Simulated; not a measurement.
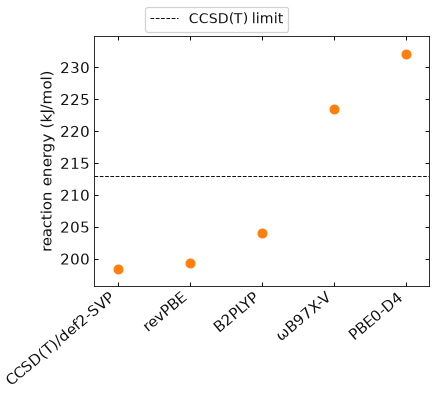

Electronic reaction energy of CH₇FOSi₂ (C[SiH2][SiH](O)F) → CH₆OSi (C[SiH2]O) + SiHF (F[SiH]) [singlet] (SMILES in brackets) at several levels (functionals in def2-TZVPP unless a basis is named), isolated molecules at PBE0-D4 triple-zeta geometries, minima by their frequencies, no zero-point or thermal terms. The line is frozen-core CCSD(T) at the basis limit (MP2 extrapolated from triple and quadruple zeta, plus CCSD(T) less MP2 in a smaller set). B2PLYP holds a correlation term that converges slowly with the basis, so part of the distance to the limit is basis error. No dispersion term is added to revPBE and B2PLYP. The distance of CCSD(T)/def2-SVP to the limit includes basis error. The limit lies 5.5 kJ/mol from CCSD(T)/def2-TZVPP, so the line itself is uncertain by a part of that.

Q: What range do the values span, the line included?

A: From 198.4 kJ/mol (CCSD(T)/def2-SVP) to 232.2 kJ/mol (PBE0-D4).

Q: What do zero-point energy and temperature add?

A: Zero-point change −11.3 kJ/mol; at 298.15 K and 1 bar the CCSD(T) limit plus thermal terms gives an enthalpy of reaction of 203.8 and a free energy of 157.1 kJ/mol (harmonic PBE0-D4 modes, ideal gas).

Known limits of this run: one conformer of each flexible molecule.
